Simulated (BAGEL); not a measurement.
# C3H4BO (SMILES C#C[B]OC) at UHF/6-31G(d) (density fitting with qzvpp-jkfit, spherical functions)

Aim: the electronic atomisation energy of C3H4BO at UHF/6-31G* (density fitting with qzvpp-jkfit, spherical functions), from 5 runs. 

The calculation is run with BAGEL 1.2.2.

14 further runs of the same task are left out: 14 set aside as unsound or not needed.

## (1) The molecule

The species is C3H4BO (9 atoms), meant as a doublet with charge 0. SMILES: `C#C[B]OC`. Geometry: relaxed at GFN2-xTB. This is one conformer, not always the lowest.

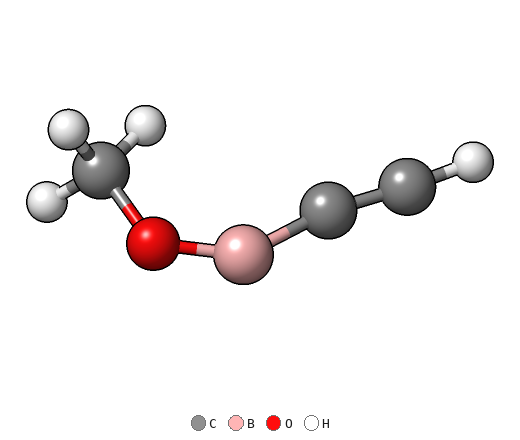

Viewed from a chosen angle; carbon grey, boron pink, oxygen red, hydrogen white.

## (2) A single-point energy at UHF/6-31G(d) (density fitting with qzvpp-jkfit, spherical functions)

input.json reads:

```json
{ "bagel": [

{
  "title": "molecule",
  "basis": "6-31gs.json",
  "df_basis": "qzvpp-jkfit",
  "angstrom": true,
  "geometry": [
    { "atom": "C", "xyz": [       2.004130,       1.283080,       1.315160 ] },
    { "atom": "C", "xyz": [       1.415540,       0.586780,       0.505000 ] },
    { "atom": "B", "xyz": [       0.988000,      -0.312170,      -0.571450 ] },
    { "atom": "O", "xyz": [      -0.089210,      -0.847520,      -1.075400 ] },
    { "atom": "C", "xyz": [      -1.433080,      -0.676810,      -0.631730 ] },
    { "atom": "H", "xyz": [       2.444280,       1.897470,       2.045090 ] },
    { "atom": "H", "xyz": [      -2.038720,      -0.381050,      -1.489980 ] },
    { "atom": "H", "xyz": [      -1.791710,      -1.632820,      -0.247430 ] },
    { "atom": "H", "xyz": [      -1.499240,       0.083050,       0.150750 ] }
  ]
},

{
  "title": "uhf",
  "nopen": 1
},

{
  "title": "print",
  "file": "orbitals.molden",
  "orbitals": true
}

]}
```

The basis set 6-31G* is read from a file made from the Basis Set Exchange's data (not shown).

On the command line:

```
$ BAGEL_NUM_THREADS=1 BAGEL input.json > input.out
```

Output:

```text
* using 1 threads per process

  ===============================================================
  ===============================================================

  *** Geometry ***

  { "atom" : "C", "xyz" : [      3.787257,      2.424670,      2.485292 ] },
  { "atom" : "C", "xyz" : [      2.674983,      1.108853,      0.954312 ] },
  { "atom" : "B", "xyz" : [      1.867049,     -0.589916,     -1.079884 ] },
  { "atom" : "O", "xyz" : [     -0.168582,     -1.601581,     -2.032211 ] },
  { "atom" : "C", "xyz" : [     -2.708129,     -1.278986,     -1.193797 ] },
  { "atom" : "H", "xyz" : [      4.619020,      3.585699,      3.864660 ] },
  { "atom" : "H", "xyz" : [     -3.852622,     -0.720080,     -2.815654 ] },
  { "atom" : "H", "xyz" : [     -3.385841,     -3.085583,     -0.467575 ] },
  { "atom" : "H", "xyz" : [     -2.833153,      0.156942,      0.284876 ] },

  Number of auxiliary basis functions:      449

  Since a DF basis is specified, we compute 2- and 3-index integrals:
    o Being stored without compression. Storage requirement is 0.022 GB

  Number of basis functions:       78
  Number of electrons      :       35

    * METHOD: MOLECULE                             0.23

  *** Open-shell HF ***

  === Nuclear Repulsion ===
   129.4054889993

      * DIIS with orbital gradients will be used.

  === UHF iteration (6-31gs.json) ===
      0       -215.21146341          0.03611991           0.10
      1       -215.34426318          0.02149163           0.10
      2       -215.37467735          0.01327000           0.12
      3       -215.39224773          0.00155783           0.10
      4       -215.39365884          0.00062637           0.10
      5       -215.39403364          0.00021602           0.11
      6       -215.39431136          0.00013806           0.10
      7       -215.39441546          0.00011086           0.10
      8       -215.39452625          0.00010140           0.11
      9       -215.39482974          0.00007898           0.10
     10       -215.39513795          0.00005142           0.10
     11       -215.39533333          0.00003361           0.10
     12       -215.39541688          0.00002029           0.11
     13       -215.39548586          0.00001589           0.10
     14       -215.39553078          0.00001276           0.10
     15       -215.39559226          0.00001213           0.11
     16       -215.39561062          0.00001104           0.11
     17       -215.39562873          0.00000739           0.10
     18       -215.39562945          0.00000244           0.10
     19       -215.39563081          0.00000179           0.09
     20       -215.39563155          0.00000133           0.10
     21       -215.39563147          0.00000091           0.10
     22       -215.39563157          0.00000040           0.10
     23       -215.39563157          0.00000023           0.09
     24       -215.39563158          0.00000009           0.10
     25       -215.39563159          0.00000004           0.10
     26       -215.39563159          0.00000003           0.10
     27       -215.39563159          0.00000002           0.10
     28       -215.39563159          0.00000001           0.10
    * SCF iteration converged.

    * S^2 (UHF) is 0.9223

    * Permanent dipole moment:
           (    0.720448,    -0.300350,    -0.510932) a.u.

    * METHOD: UHF                                  3.10

    * METHOD: PRINT                                0.01

  ===============================================================
```

Wall time 4.2 s (1 thread of Intel Xeon Platinum 8375C at 2.90GHz (Ice Lake), shared host); peak memory 0.099 GiB.

## (3) The B atom at the same level

job.json reads:

```json
{ "bagel": [

{
  "title": "molecule",
  "basis": "6-31gs.json",
  "df_basis": "qzvpp-jkfit",
  "angstrom": "true",
  "geometry": [
    { "atom": "B", "xyz": [    0.000000,    0.000000,    0.000000 ] }
  ]
},
{
  "title": "uhf",
  "nopen": 1
},
{
  "title": "print",
  "file": "orbitals.molden",
  "orbitals": "true"
}

]}
```

The basis set 6-31G* is read from a file made from the Basis Set Exchange's data (not shown).

Run the same way, it converges to -24.52197 Eh (log not shown).

## (4) The C atom at the same level

hf.json reads:

```json
{ "bagel" : [

{
  "title" : "molecule",
  "basis" : "6-31gs.json",
  "df_basis" : "qzvpp-jkfit",
  "angstrom" : true,
  "geometry" : [
    { "atom" : "C", "xyz" : [    0.000000,    0.000000,    0.000000 ] }
  ]
},
{
  "title" : "uhf",
  "nopen" : 2
},
{
  "title" : "print",
  "file" : "orbitals.molden",
  "orbitals" : true
}

]}
```

The basis set 6-31G* is read from a file made from the Basis Set Exchange's data (not shown).

Run the same way, it converges to -37.68057 Eh (log not shown).

## (5) The H atom, same level

hf.json reads:

```json
{ "bagel": [

{
  "title": "molecule",
  "basis": "6-31gs.json",
  "df_basis": "qzvpp-jkfit",
  "angstrom": true,
  "geometry": [
    { "atom": "H", "xyz": [       0.000000,       0.000000,       0.000000 ] }
  ]
},

{ "title": "uhf", "nopen": 1 },

{ "title": "print", "file": "orbitals.molden", "orbitals": true }

]}
```

The basis set 6-31G* is read from a file made from the Basis Set Exchange's data (not shown).

Run the same way, it converges to -0.49823 Eh (log not shown).

## (6) The O atom at the same level

calc.json reads:

```json
{ "bagel" : [

{
  "title" : "molecule",
  "basis" : "6-31gs.json",
  "df_basis" : "qzvpp-jkfit",
  "angstrom" : "true",
  "geometry" : [
    { "atom" : "O", "xyz" : [       0.000000,       0.000000,       0.000000 ] }
  ]
},

{ "title" : "uhf", "nopen" : 2 },

{ "title" : "print", "file" : "orbitals.molden", "orbitals" : "true" }

]}
```

The basis set 6-31G* is read from a file made from the Basis Set Exchange's data (not shown).

Run the same way, it converges to -74.78316 Eh (log not shown).

## (7) Summary of results

At UHF/6-31G* (density fitting with qzvpp-jkfit, spherical functions):

```
                     quantity          value
       molecule: total energy  -215.39563 Eh
      molecule: dipole moment         2.37 D
               molecule: ⟨S²⟩          0.922
         B atom: total energy   -24.52197 Eh
        B atom: dipole moment         0.00 D
                 B atom: ⟨S²⟩          0.754
         C atom: total energy   -37.68057 Eh
        C atom: dipole moment         0.00 D
                 C atom: ⟨S²⟩          2.005
         H atom: total energy    -0.49823 Eh
        H atom: dipole moment         0.00 D
                 H atom: ⟨S²⟩          0.750
         O atom: total energy   -74.78316 Eh
        O atom: dipole moment         0.00 D
                 O atom: ⟨S²⟩          2.006
electronic atomisation energy      28.731 eV
```

Taking the molecule apart into free atoms costs 28.73 eV (663 kcal/mol), before zero-point energy and without spin-orbit coupling. Hartree–Fock lacks the correlation of the bonding pairs, which as a rule makes this value much too low; in minimal bases other errors can mask that. ⟨S²⟩ (molecule) is 0.92 where a pure doublet has 0.75: the reference is spin-contaminated.
